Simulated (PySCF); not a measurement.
## Atomic calculation, with input and output: Yb⁴⁶⁺

System: Yb⁴⁶⁺, configuration 1s2 2s2 2p6 3s2 3p6 3d6, multiplicity 5.
Method: unrestricted HF, even-tempered 16s10p7d4f3g, non-relativistic, point nucleus (PySCF).

**Results in brief**

```tsv
quantity	value
outcome	converged
total energy	−11715.2901 hartree
kinetic energy	11717.2026 hartree
−E/T (1 by the virial theorem at the basis-set limit)	0.9998
⟨S²⟩	6.000
⟨L²⟩	6.00
SCF iterations	5
hardware	1 CPU thread, shared host
CPU time	14 s (integrals apart)
```

**Notes**

Relativity is left out, which matters for an atom this heavy.

**Input file**
```python
from pyscf import gto, scf, dft, mp, cc
mol = gto.M(atom="Yb 0 0 0", charge=46, spin=4, symmetry="D2h",
            basis=gto.etbs([(0, 16, 10, 2.5), (1, 10, 13, 2.5), (2, 7, 13, 2.5), (3, 4, 51, 2.7), (4, 3, 76, 2.7)]))
mf = scf.UHF(mol)
mf.irrep_nelec = {'Ag': (5, 3), 'B1g': (1, 1), 'B2g': (1, 0), 'B3g': (1, 0), 'B1u': (2, 2), 'B2u': (2, 2), 'B3u': (2, 2)}
mf.kernel()
```

The script is an equivalent of what the driver set up; the driver started from orbitals of its own, so the log can be shorter than this script's would be, and it computed the properties (radii, ⟨L²⟩, response) afterwards. It held the occupations shell by shell, which the script's counts by irreducible representation don't always enforce.

**Output (extracts)**
```
damping factor = 0
level_shift factor = 0
DIIS = <class 'pyscf.scf.diis.CDIIS'>
diis_start_cycle = 1
diis_space = 10
diis_damp = 0
SCF conv_tol = 1e-09
SCF conv_tol_grad = None
number electrons alpha = 14  beta = 10
cycle= 1 E= -11715.2900837771  delta_E= -0.00713  |g|= 0.036  |ddm|= 0.00933
cycle= 2 E= -11715.2900934252  delta_E= -9.65e-06  |g|= 0.00206  |ddm|= 0.00056
cycle= 3 E= -11715.2900935246  delta_E= -9.94e-08  |g|= 0.000224  |ddm|= 9.19e-05
cycle= 4 E= -11715.2900935267  delta_E= -2.11e-09  |g|= 1.03e-05  |ddm|= 1.58e-05
cycle= 5 E= -11715.2900935267  delta_E= 1.82e-12  |g|= 2.09e-07  |ddm|= 7.38e-07
converged SCF energy = -11715.2900935267  <S^2> = 6.0001997  2S+1 = 5.0000799
```

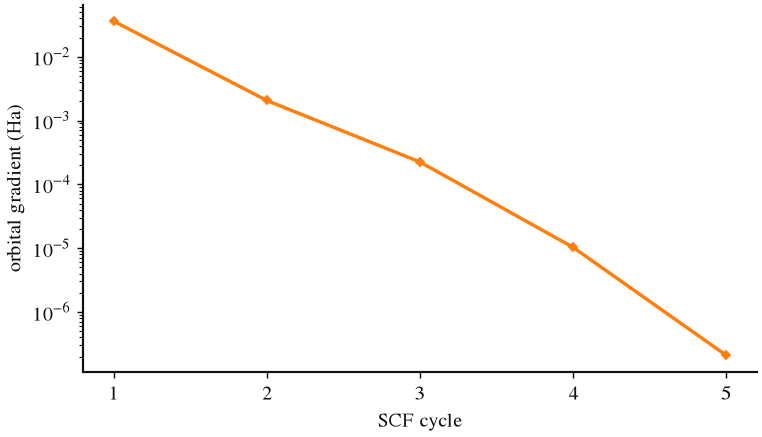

Figure 1. Convergence: orbital gradient against the SCF cycle. The residual falls at every step. It goes from 0.036 to 2.1×10⁻⁷ in 5 steps.

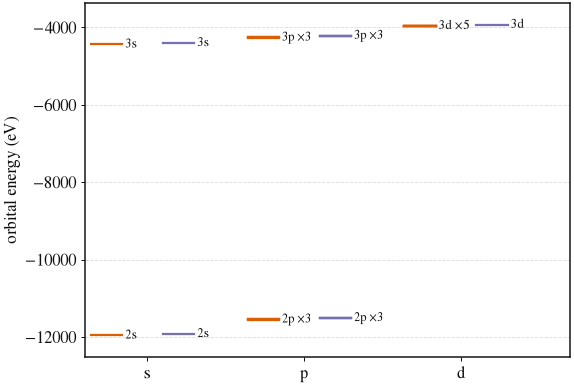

Figure 2. Orbital energies of the mean field, from the top down to −11.96 keV, by angular momentum, α spin at the left of each column and β at the right; ×n counts the orbitals under one label. The highest filled orbital is 3d β at −3930 eV, the lowest empty one d β at −3809 eV.

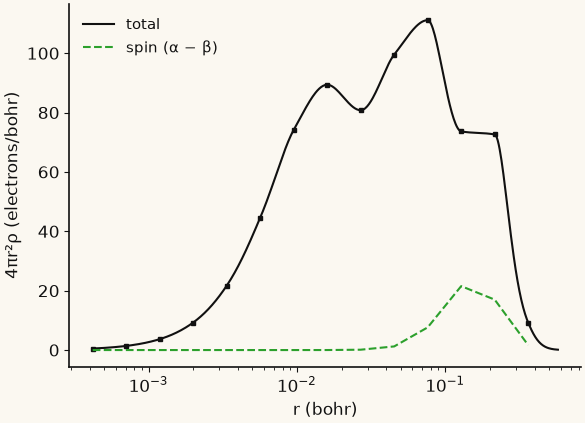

Figure 3. Spherically averaged radial density 4πr²ρ of the mean field and its spin part; markers are the stored points, which are sparse, and the line is a monotone interpolation between them. The largest stored value is 111 electrons/bohr at r = 0.076 bohr. Root-mean-square radii of the shells: 1s 0.0250, 2p 0.0850, 2s 0.0987, 3d 0.199, 3p 0.229, 3s 0.239 bohr.
